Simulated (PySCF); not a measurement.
**C2H5N (N-methylmethanimine): MP2/ANO-RCC-VDZ (sfX2C)**

What is the vertical ionisation energy of C2H5N (N-methylmethanimine) at MP2/ANO-RCC-VDZ (sfX2C)? The job is set up through a Python script.

The calculation is run with PySCF 2.14.0.

## Step 1: The molecule

C2H5N has 8 atoms, charge 0, and is taken as a singlet. As SMILES, `C=NC`. The coordinates come from a PBE0-D4/def2-TZVP relaxation.

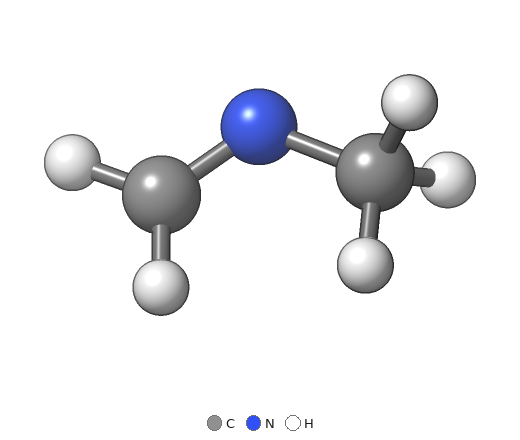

The structure, seen from a chosen angle (carbon grey, nitrogen blue, hydrogen white).

## Step 2: The energy at MP2/ANO-RCC-VDZ (sfX2C)

input.xyz

```xyz
8
C2H5N
C     -0.710300     0.748600    -0.789300
N      0.446000     0.313400    -0.558400
C      0.623700    -0.564000     0.568100
H     -1.585200     0.492200    -0.173900
H     -0.872600     1.413800    -1.636900
H     -0.302900    -0.759200     1.127700
H      1.036200    -1.514100     0.218000
H      1.365100    -0.130600     1.244700
```

calc.py

```python
from pyscf import gto, scf, mp

mol = gto.Mole()
mol.atom = 'input.xyz'
mol.max_memory = 1860
mol.verbose = 3
mol.basis = 'ano-rcc-vdz'
mol.charge = 0
mol.build()

myscf = scf.RHF(mol)
myscf = myscf.x2c()
myscf.conv_tol = 1e-10
myscf.kernel()
if not myscf.converged:
    myscf = myscf.newton().run(myscf.mo_coeff, myscf.mo_occ)

pt = mp.MP2(myscf, frozen=3).run()
etot = pt.e_tot
print(f'total energy: {etot:.8f} hartree')
```

Command:

```bash
OMP_NUM_THREADS=1 python calc.py
```

Log:

```text
converged SCF energy = -133.080528867418
E(RMP2) = -133.375294560726  E_corr = -0.294765693307937
E(SCS-RMP2) = -133.376070566419  E_corr = -0.295541699000456
total energy: -133.37529456 hartree
```

Wall time 2.4 s (1 thread of Arm Neoverse V1, shared host); peak memory 0.14 GiB.

## Step 3: The doublet cation

start.xyz

```xyz
8
C2H5N
C     -0.710300     0.748600    -0.789300
N      0.446000     0.313400    -0.558400
C      0.623700    -0.564000     0.568100
H     -1.585200     0.492200    -0.173900
H     -0.872600     1.413800    -1.636900
H     -0.302900    -0.759200     1.127700
H      1.036200    -1.514100     0.218000
H      1.365100    -0.130600     1.244700
```

calc.py

```python
from pyscf import gto, scf, mp

mol = gto.M(
    atom='start.xyz',
    verbose=3,
    spin=1,
    charge=1,
    basis='ano-rcc-vdz',
    max_memory=1860,
)

mf = scf.UHF(mol)
mf = mf.sfx2c1e()
mf.conv_tol = 1e-10
mf.kernel()
if not mf.converged:
    mf = mf.newton().run(mf.mo_coeff, mf.mo_occ)

pt = mp.MP2(mf, frozen=3).run()
etot = pt.e_tot
print('Final energy', etot)
```

Command:

```bash
OMP_NUM_THREADS=1 python calc.py
```

Log:

```text
converged SCF energy = -132.768655896583  <S^2> = 0.98412718  2S+1 = 2.2218255
E(UMP2) = -133.01704148507  E_corr = -0.248385588486944
E(SCS-UMP2) = -133.017771754756  E_corr = -0.249115858173116
Final energy -133.01704148507022
```

Wall time 2.3 s (1 thread of Arm Neoverse V1, shared host); peak memory 0.14 GiB.

## Step 4: Summary of results

At MP2/ANO-RCC-VDZ (sfX2C), 3 core orbitals frozen:

```
                                                                  quantity          value
                                               singlet C2H5N: total energy  -133.37529 Eh
                       singlet C2H5N: dipole moment (Hartree–Fock density)         2.07 D
                        singlet C2H5N: HOMO energy (Hartree–Fock orbitals)      -11.06 eV
                        singlet C2H5N: LUMO energy (Hartree–Fock orbitals)        2.52 eV
                      singlet C2H5N: HOMO–LUMO gap (Hartree–Fock orbitals)       13.58 eV
                singlet C2H5N: correlation energy (3 core orbitals frozen)     -294.8 mEh
                                              doublet cation: total energy  -133.01704 Eh
doublet cation: HOMO energy (Hartree–Fock orbitals) (highest over α and β)      -19.35 eV
 doublet cation: LUMO energy (Hartree–Fock orbitals) (lowest over α and β)       -6.42 eV
               doublet cation: correlation energy (3 core orbitals frozen)     -248.4 mEh
                         doublet cation: ⟨S²⟩ of the reference determinant          0.984
                        vertical ionisation energy (to the doublet cation)       9.749 eV
```

**Reading.** Removing an electron at fixed nuclei costs 9.75 eV (941 kJ/mol). ⟨S²⟩ (doublet cation) is 0.98 where a pure doublet has 0.75: the reference is spin-contaminated.
